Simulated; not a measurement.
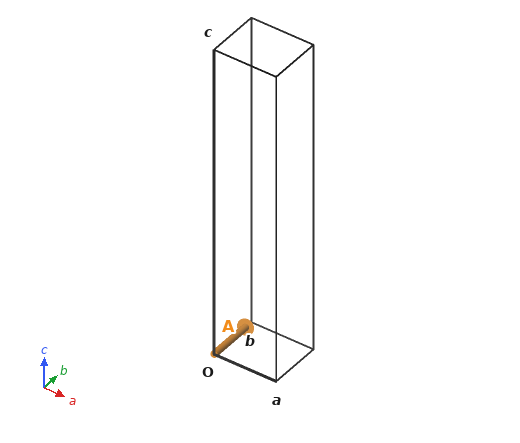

The arrow starts at a corner of the unit cell and ends on its surface; where a tip isn't a corner, dashed lines run from it parallel to the axes. Crystal: Dy, the geometry relaxed at fixed volume with DFT r2SCAN, scalar-relativistic, plane waves, PAW; the starting structure was generated, so it need not be a known form of this composition. The drawing is computed from the coordinates (standard cell, symmetry found to 0.002 Å).

a = 3.638 Å, b = 3.638 Å, c = 11.722 Å, α = 90.00°, β = 90.00°, γ = 120.00°.

**Index the direction.**

Arrow A runs from (0, 0, 0) to (0, 1, 0), so [0 1 0], in four indices [−1 2 −1 0].

**How long is the vector ua + vb + wc?**

3.638 Å.

**In No. 194, P6_3/mmc, how many directions are equivalent to A (Laue class 6/mmm, both senses counted)?**

6.

Run time: the r2SCAN fixed-volume relaxation behind this (4 atoms in its input) took 6 min on 4 threads of Intel Xeon Platinum 8259CL (Skylake/Cascade Lake). The host was shared with other jobs. The program was a development build.
